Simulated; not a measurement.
## Two runs on GeHSCl3

System: GeHSCl3.
Method of run A: RKS wB97M-V/def2-SVP.

The geometry comes from this level: PBE0-D4/def2-TZVP. Text and figures count atoms from 1; the logs count them from 0 in places.

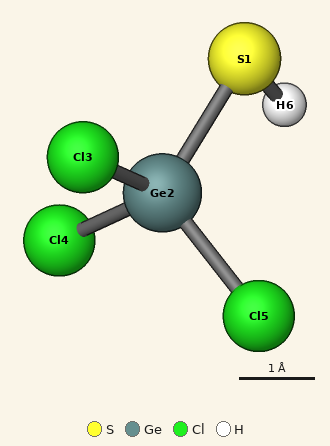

The input geometry (ball-and-stick view, seen at a tilt; atoms are numbered from 1 in the order of the input). Sticks mark near contacts. Bond lengths as drawn: Cl–Ge 2.12 to 2.13 Å, Ge–S 2.19 Å and H–S 1.35 Å.

Input file, run A:
```yaml
crystal:
  periodic: [false, false, false]
  atoms:
    - {symbol: S, position_ang: [-1.043238, 0.605771, 1.367396]}
    - {symbol: Ge, position_ang: [0.338880, -0.255084, -0.094452]}
    - {symbol: Cl, position_ang: [1.722606, -1.452344, 0.981909]}
    - {symbol: Cl, position_ang: [-0.655234, -1.466785, -1.536038]}
    - {symbol: Cl, position_ang: [1.403020, 1.236867, -1.179041]}
    - {symbol: H, position_ang: [-1.724033, 1.267577, 0.414026]}
basis:
  gaussian: {orbitals: def2-SVP}
hamiltonian: {xc: {name: wB97M-V}}
output: {orbitals: {seedname: orbitals}}
```

Hardware: 4 CPU threads, shared host.

Output (run A):
```
Functional definition: wB97M-V
  parameter omega = 0.3/bohr
  parameter cx = 0.15
  parameter cx01 = 1.007
  parameter cx10 = 0.259
  parameter css00 = 0.443
  parameter css04 = -1.437
  parameter css10 = -4.535
  parameter css20 = -3.390
  parameter css43 = 4.278
  parameter cos00 = 1.000
  parameter cos10 = 1.358
  parameter cos20 = 2.924
  parameter cos21 = -8.812
  parameter cos60 = -1.390
  parameter cos61 = 9.142
  parameter b = 6.0
  parameter c = 0.01
  gx(w, u) = 1 - cx + cx01*u + cx10*w
  gss(w, u) = css00 + css04*u^4 + css10*w + css20*w^2 + css43*w^4*u^3
  gos(w, u) = cos00 + cos10*w + (cos20 + cos21*u)*w^2 + (cos60 + cos61*u)*w^6
  exchange = spin_sum(e_x_unif_sr(omega)*gx(b97_w, b97_u_x)) + cx*exact_x_sr(omega) + exact_x_lr(omega)
  correlation = spin_sum(e_c_pw_mod_same_spin*gss(b97_w, b97_u_same))
      + integral(e_c_pw_mod_opposite_spin*gos(b97_w_opposite, b97_u_opposite)) + vv10(b, c)
1002 factors; integrals over basis functions are off by at most 9.0e-4 eV
246 factors; integrals over basis functions are off by at most 3.3e-6 eV
mean field evaluation 1: about -104912.6990 eV, gradient 2.9e1 eV
mean field evaluation 2: about -104913.0915 eV, gradient 3.0e1 eV
mean field evaluation 4: about -104914.7388 eV, gradient 6.3e-1 eV
mean field evaluation 8: about -104914.7885 eV, gradient 5.0e-2 eV
mean field evaluation 16: about -104914.7885 eV, gradient 4.7e-5 eV
mean field -104914.78847590 eV, -3855.5473626915 hartree, gradient 4.7e-5 eV, S^2 0.000000; 0 other end points of the search recorded, 0 dependent functions left out
reference -104914.78850812 eV, -3855.5473638755 hartree; 50, 50 occupied and 59, 59 virtual orbitals, 1002 factors
Total energy: -104914.78850812 eV, -3855.5473638755 hartree
```

For run B the input was changed thus:
```diff
-  gaussian: {orbitals: def2-SVP}
+  gaussian: {orbitals: "def2-QZVPP.json"}
```

What does this change do to the results?

The total energy of run B is 605.3 kcal/mol lower, which measures the change of settings and not a stability. The HOMO goes from −10.42 to −10.61 eV. The LUMO goes from 0.44 to −0.06 eV. The basis functions go from 109 to 399.

Output (run B):
```
Functional definition: wB97M-V
  parameter omega = 0.3/bohr
  parameter cx = 0.15
  parameter cx01 = 1.007
  parameter cx10 = 0.259
  parameter css00 = 0.443
  parameter css04 = -1.437
  parameter css10 = -4.535
  parameter css20 = -3.390
  parameter css43 = 4.278
  parameter cos00 = 1.000
  parameter cos10 = 1.358
  parameter cos20 = 2.924
  parameter cos21 = -8.812
  parameter cos60 = -1.390
  parameter cos61 = 9.142
  parameter b = 6.0
  parameter c = 0.01
  gx(w, u) = 1 - cx + cx01*u + cx10*w
  gss(w, u) = css00 + css04*u^4 + css10*w + css20*w^2 + css43*w^4*u^3
  gos(w, u) = cos00 + cos10*w + (cos20 + cos21*u)*w^2 + (cos60 + cos61*u)*w^6
  exchange = spin_sum(e_x_unif_sr(omega)*gx(b97_w, b97_u_x)) + cx*exact_x_sr(omega) + exact_x_lr(omega)
  correlation = spin_sum(e_c_pw_mod_same_spin*gss(b97_w, b97_u_same))
      + integral(e_c_pw_mod_opposite_spin*gos(b97_w_opposite, b97_u_opposite)) + vv10(b, c)
1996 factors; their error is unknown
275 factors; integrals over basis functions are off by at most 6.7e-5 eV
mean field evaluation 1: about -104939.1253 eV, gradient 2.9e1 eV
mean field evaluation 2: about -104939.3911 eV, gradient 3.5e1 eV
mean field evaluation 4: about -104940.9258 eV, gradient 1.0e0 eV
mean field evaluation 8: about -104940.9312 eV, gradient 2.7e-2 eV
mean field evaluation 16: about -104941.0381 eV, gradient 8.8e-5 eV
mean field -104941.03813489 eV, -3856.5120198669 hartree, gradient 1.5e-5 eV, S^2 0.000000; 0 other end points of the search recorded, 0 dependent functions left out
reference -104941.03818561 eV, -3856.5120217308 hartree; 50, 50 occupied and 349, 349 virtual orbitals, 1996 factors
Total energy: -104941.03818561 eV, -3856.5120217308 hartree
```

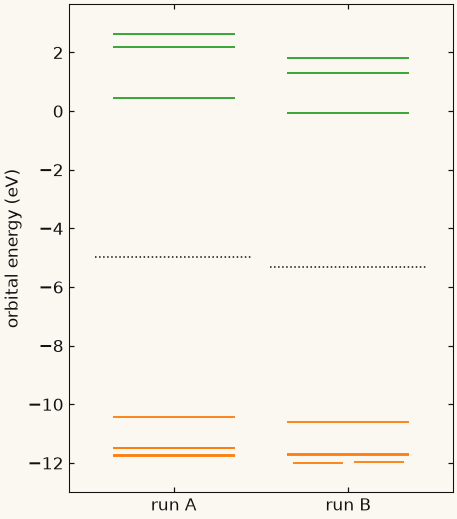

The five highest filled and three lowest empty orbital energies of the two runs; the dotted lines part filled from empty levels. The HOMO–LUMO gap is 10.86 eV in run A and 10.54 eV in run B.

The two runs side by side:

| quantity | run A | run B |
| --- | --- | --- |
| outcome | converged | converged |
| total energy (hartree) | −3855.547364 | −3856.512022 |
| HOMO (eV) | −10.42 | −10.61 |
| LUMO (eV) | 0.44 | −0.06 |
| basis functions | 109 | 399 |
| wall time (shared host) | 8.5 s | 38 s |
